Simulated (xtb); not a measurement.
# CH8B2NS− (SMILES CBS[BH2-]N) at GFN2-xTB

Wanted: an optimisation with harmonic vibrations of CH8B2NS−. 

Program for the calculation: xtb 6.7.1.

1 further run of the same task is left out (set aside as unsound or not needed).

**1. The molecule**

CH8B2NS−: 13 atoms, total charge -1, spin state singlet. As SMILES, `CBS[BH2-]N`. The coordinates come from a GFN2-xTB relaxation. This is one conformer, not always the lowest. The run starts from this shape.

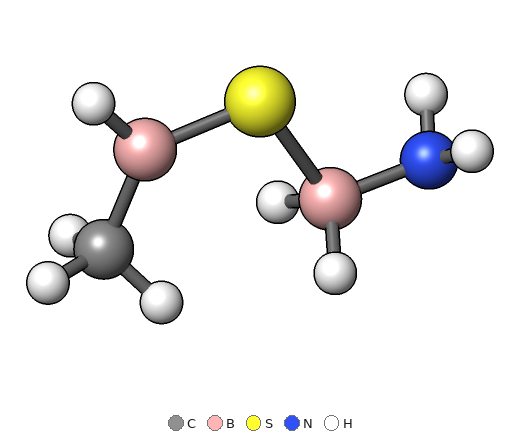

The structure, seen from a chosen angle (carbon grey, boron pink, sulfur yellow, nitrogen blue, hydrogen white).

**2. An optimisation with harmonic vibrations at GFN2-xTB**

File start.xyz:

```xyz
13
CH8B2NS
C     -2.02540000    -0.51705000     0.10463000
B     -1.16867000     0.01179000     1.34447000
S      0.51128000     0.44861000     1.27356000
B      1.15253000     0.11676000    -0.68415000
N      2.59229000     0.49781000    -0.80703000
H     -2.42999000     0.32723000    -0.45802000
H     -1.41749000    -1.08827000    -0.59386000
H     -2.87377000    -1.13526000     0.40850000
H     -1.71741000     0.13903000     2.39145000
H      0.99047000    -1.06290000    -0.84700000
H      0.44446000     0.82404000    -1.34690000
H      2.75221000     1.47583000    -0.59765000
H      3.18948000    -0.03760000    -0.18802000
```

Launch:

```bash
$ xtb start.xyz --gfn 2 --ohess vtight -c -1 --parallel 1 > xtb.out
```

Log:

```text
* xtb version 6.7.1
[...]
          :  # basis functions                  34          :
[...]
          :  # electrons                        30          :
[...]
          :  Hamiltonian                  GFN2-xTB          :
[...]
          :  net charge                         -1          :
          :  unpaired electrons                  0          :
[...]
   *** convergence criteria satisfied after 13 iterations ***
[...]
   *** GEOMETRY OPTIMIZATION CONVERGED AFTER 5 ITERATIONS ***
[...]
   *** convergence criteria satisfied after 3 iterations ***
[...]
         ::                     SUMMARY                     ::
         :::::::::::::::::::::::::::::::::::::::::::::::::::::
         :: total energy             -15.118184484622 Eh    ::
         :: gradient norm              0.000098657931 Eh/a0 ::
         :: HOMO-LUMO gap              3.342708036965 eV    ::
         ::.................................................::
         :: SCC energy               -15.270161371396 Eh    ::
         :: -> isotropic ES            0.181906967173 Eh    ::
         :: -> anisotropic ES          0.006421193838 Eh    ::
         :: -> anisotropic XC          0.005017788670 Eh    ::
         :: -> dispersion             -0.009725714174 Eh    ::
         :: repulsion energy           0.151976886775 Eh    ::
         :: add. restraining           0.000000000000 Eh    ::
         :: total charge              -1.000000000000 e     ::
         :::::::::::::::::::::::::::::::::::::::::::::::::::::
[...]
        15        2.0000           -0.1647644              -4.4835 (HOMO)
        16                         -0.0419219              -1.1408 (LUMO)
[...]
     #   Z          covCN         q      C6AA      α(0)
     1   6 C        3.673    -0.168    24.025     7.024
     2   5 B        2.730     0.289    17.145     6.936
     3  16 S        1.728    -0.537   165.382    21.647
     4   5 B        3.510     0.313    16.817     6.806
     5   7 N        2.558    -0.447    31.739     8.367
     6   1 H        0.924    -0.001     3.073     2.741
     7   1 H        0.925     0.016     2.802     2.618
     8   1 H        0.924    -0.023     3.495     2.924
     9   1 H        0.932    -0.181     9.445     4.806
    10   1 H        0.926    -0.228    13.220     5.686
    11   1 H        0.926    -0.226    12.953     5.628
    12   1 H        0.860     0.096     1.832     2.120
    13   1 H        0.860     0.096     1.830     2.119
[...]
     #   Z sym  total        # sym  WBO       # sym  WBO       # sym  WBO
 ---------------------------------------------------------------------------
     1   6 C    3.951 --     2 B    0.992     8 H    0.987     7 H    0.982
                             6 H    0.971
     2   5 B    3.446 --     3 S    1.459     1 C    0.992     9 H    0.948
     3  16 S    2.098 --     2 B    1.459     4 B    0.576
     4   5 B    3.472 --     5 N    1.007    11 H    0.931    10 H    0.926
                             3 S    0.576
     5   7 N    3.005 --     4 B    1.007    12 H    0.979    13 H    0.979
     6   1 H    1.000 --     1 C    0.971
     7   1 H    1.000 --     1 C    0.982
     8   1 H    0.999 --     1 C    0.987
     9   1 H    0.967 --     2 B    0.948
    10   1 H    0.948 --     4 B    0.926
    11   1 H    0.949 --     4 B    0.931
[...]
molecular dipole:
                 x           y           z       tot (Debye)
 q only:       -0.883      -0.295      -0.372
   full:       -1.259      -0.413      -0.520       3.617
molecular quadrupole (traceless):
[...]
 projected vibrational frequencies (cm⁻¹)
eigval :       -0.00    -0.00    -0.00    -0.00     0.00     0.00
eigval :      -13.13    77.32   137.47   144.97   243.42   313.89
eigval :      327.66   411.07   586.79   725.55   728.53   738.00
eigval :      860.39   892.81   917.84   979.16   987.58  1039.49
eigval :     1110.44  1152.12  1222.37  1383.68  1511.50  1514.54
eigval :     1609.47  2311.64  2347.10  2440.29  2951.20  2970.04
eigval :     3028.05  3407.18  3424.86
 reduced masses (amu)
[...]
         ::                  THERMODYNAMIC                  ::
         :::::::::::::::::::::::::::::::::::::::::::::::::::::
         :: total free energy         -15.053981648793 Eh   ::
         ::.................................................::
         :: total energy              -15.118184484624 Eh   ::
         :: zero point energy           0.096843903405 Eh   ::
         :: G(RRHO) w/o ZPVE           -0.032641067574 Eh   ::
         :: G(RRHO) contrib.            0.064202835831 Eh   ::
         :::::::::::::::::::::::::::::::::::::::::::::::::::::
imag cut-off (cm-1) :    5.00
 found            1  significant imaginary frequency
 writing imag mode distorted coords to xtbhess.xyz
 for further optimization.
[...]
          | TOTAL ENERGY              -15.118184484624 Eh   |
          | TOTAL ENTHALPY            -15.012139000600 Eh   |
          | TOTAL FREE ENERGY         -15.053981648793 Eh   |
          | GRADIENT NORM               0.000098654908 Eh/α |
[...]
```

Standard error:

```text
normal termination of xtb
```

It also wrote xtbopt.xyz:

```text
13
 energy: -15.118184484622 gnorm: 0.000098657931 xtb: 6.7.1
C           -2.02499345961565       -0.51661094535220        0.10423503149114
B           -1.16957446053771        0.01310844503134        1.34431583917212
S            0.51220730408805        0.44433971878724        1.27532559334773
B            1.15262421939465        0.11549192139319       -0.68274020128946
N            2.59124491377330        0.49993798468605       -0.80786652517963
H           -2.42816844595969        0.32719338011982       -0.46003480265019
H           -1.41651001629040       -1.08922700463248       -0.59261763935550
H           -2.87429600218013       -1.13378968318328        0.40777241003576
H           -1.71928651401983        0.14366897160525        2.39033108346922
H            0.99312772359830       -1.06460279471408       -0.84670736864996
H            0.44163901932356        0.82158820179280       -1.34349036527706
H            2.75118917515189        1.47708557638775       -0.59469285109888
H            3.19078654330856       -0.03816377190395       -0.19385020401530
```

Run time: 0.61 s. Hardware: 1 thread of Intel Xeon Platinum 8259CL at 2.50GHz (Skylake/Cascade Lake), shared host.

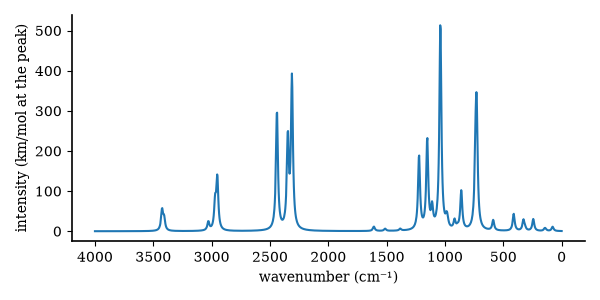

Harmonic infrared spectrum, unscaled, lines broadened by 10 cm⁻¹.

**3. Results**

At GFN2-xTB:

| quantity | value |
| --- | --- |
| total energy at the end | -15.11818 Eh |
| HOMO energy | -4.48 eV |
| LUMO energy | -1.14 eV |
| HOMO–LUMO gap | 3.34 eV |
| dispersion energy | -25.53 kJ/mol |
| mean polarisability (D4 model) | 79.4 bohr³ |
| lowest harmonic wavenumber | 13i cm⁻¹ (imaginary) |
| highest harmonic wavenumber | 3425 cm⁻¹ |

What this shows: At the final geometry: Bond lengths: C1–B2 1.597 Å, B2–S3 1.738 Å, S3–B4 2.086 Å, B4–N5 1.494 Å, C1–H6 1.092 Å, C1–H7 1.088 Å, C1–H8 1.093 Å, B2–H9 1.189 Å, B4–H10 1.202 Å, B4–H11 1.200 Å, N5–H12 1.013 Å, N5–H13 1.013 Å. Some angles: C1–B2–S3 124.7°, B2–S3–B4 107.2°, S3–B4–N5 109.5°, C1–B2–H9 118.2°, S3–B2–H9 117.1°, B2–C1–H6 110.0°, B2–C1–H7 111.9°, B2–C1–H8 112.8°, S3–B4–H10 104.0°, S3–B4–H11 104.0°. 1 mode is imaginary (lowest 13i cm⁻¹); so small a value may be numerical noise or a very soft motion. Mulliken charges run from -0.54 on S3 to +0.31 on B4.
